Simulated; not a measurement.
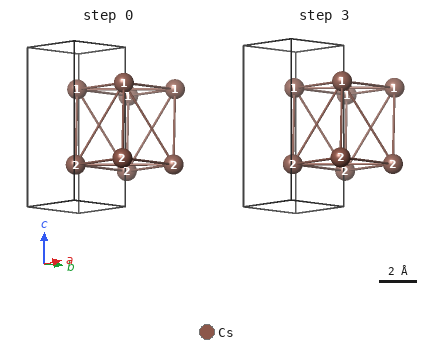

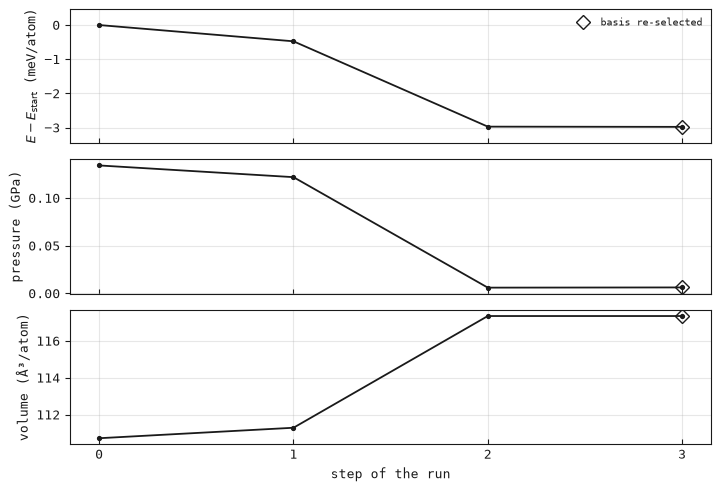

First and last geometry of a relaxation of crystalline Cs (built on the hcp type), with the history of the run. Style: ball-and-stick. Shown: the cell of the calculation, repeated 2 × 2 × 1 with one cell outlined, from a free direction.

The calculation used DFT PBE, scalar-relativistic, plane waves, PAW. Settings: plane-wave cutoff 420 eV; k-point mesh 10 × 10 × 6; occupations gaussian; smearing width 0.05 eV; no spin polarisation; cell and atoms relaxed; force threshold 0.01 eV/Å; at most 60 steps.

Read the history and describe the run.

Answer. It converged. Over 2 accepted moves (3 points after the start) the energy falls by 3.0 meV per atom. All forces vanish by symmetry, so only the cell relaxes. The pressure goes from 0.13 to 0.01 GPa. At 1 point the geometry stayed and the basis and grid were re-selected for the new cell (energy shift of less than 0.05 meV per atom at most each time). The atoms keep their places relative to the cell (all moves are under 0.005 Å). The drawn cell changes as follows: a = b 5.390 → 5.516 Å (+2.3 %), c 8.803 → 8.908 Å (+1.2 %); the volume changes by +6.0 %. Among the contacts that change: Cs1–Cs1 5.390 → 5.516 Å, Cs1–Cs2 5.390 → 5.475 Å. The space group stays P6_3/mmc (No. 194).

```tsv
step	E − E(0), meV/atom	pressure, GPa	volume, Å³/atom	note
0	0.00	0.13	110.723	
1	-0.48	0.12	111.291	
2	-2.97	0.01	117.350	
3	-2.98	0.01	117.350	same geometry, new basis
```

The PBE cell relaxation behind this (2 atoms in its input) took 9.7 s (wall time) on 2 threads (processor not recorded). The program was a development build.
